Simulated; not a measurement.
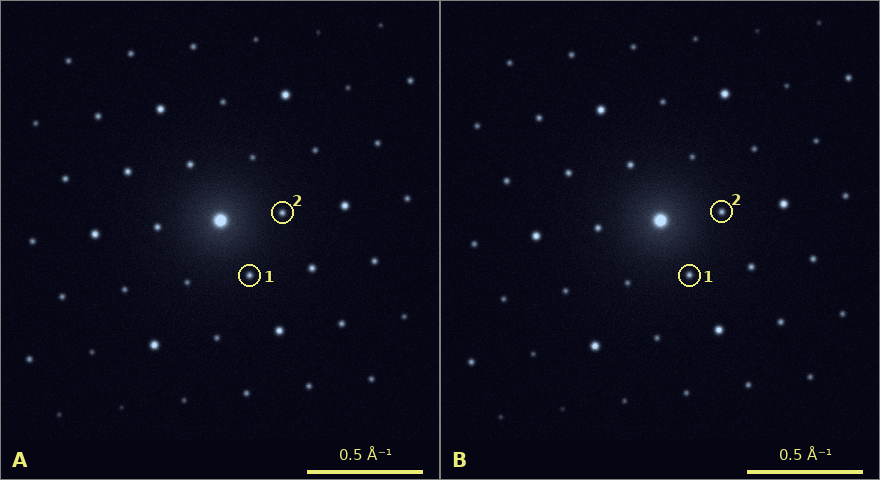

Kinematic electron diffraction patterns (300 kV, B = 0.5 Å², same scale) along [111] of the run's own cell, for the start and the end of one relaxation of GaPSe3 with DFT PBE, scalar-relativistic, plane waves, PAW. k mesh 8×8×6. The start is a generated model structure, and the relaxation ends in the nearest stationary point of its symmetry, not necessarily the ground state. Spot 1 is -1 0 1 and spot 2 is 0 -1 1 in both.

Start structure:

```yaml
crystal:
  lattice:
    - [4.56562, 0.00000, 0.00000]
    - [0.00000, 4.56562, 0.00000]
    - [0.00000, 0.00000, 6.15159]
  atoms:
    - { symbol: Ga, position: [0.00000, 0.00000, 0.03604] }
    - { symbol: P, position: [0.50000, 0.50000, 0.58384] }
    - { symbol: Se, position: [0.50000, 0.50000, 0.94176] }
    - { symbol: Se, position: [0.00000, 0.50000, 0.44918] }
    - { symbol: Se, position: [0.50000, 0.00000, 0.44918] }
```

> Which pattern belongs to the start structure, and which to the relaxed one?

B is the start: its cell gives d(1) = 3.666 Å, d(2) = 3.666 Å and an angle of 69.2°. A is the relaxed structure, with d(1) = 3.640 Å (-0.7 %), d(2) = 3.640 Å (-0.7 %) and 68.3°.

> Name reflections whose intensity changes strongly on relaxation.

3 -1 -2 goes from 5.9 to 11 % of the strongest spot; 1 1 -2 goes from 22 to 38 % of the strongest spot.

> What did the relaxation do to the structure and the energy?

The volume changed by -1.9 % to 25.16 Å³ an atom; with the mean shift removed, the atoms moved by up to 0.13 Å relative to the cell; the space group stayed P4mm (No. 99); the free energy fell by 5.6 meV an atom. Relaxed cell: a = 4.584 Å, b = 4.584 Å, c = 5.988 Å, α = 90.00°, β = 90.00°, γ = 90.00°.

The PBE cell relaxation behind this (5 atoms in its input) took 2.2 min on one thread of Intel Xeon Platinum 8488C (Sapphire Rapids), with a peak memory of 0.59 GiB. Command: `dft run input.yaml --threads 1 --pin off --max-ram 2560MiB --backend cpu --events-out ev --progress --plain --runs-dir out`. The host was shared with other jobs. The program was a development build.
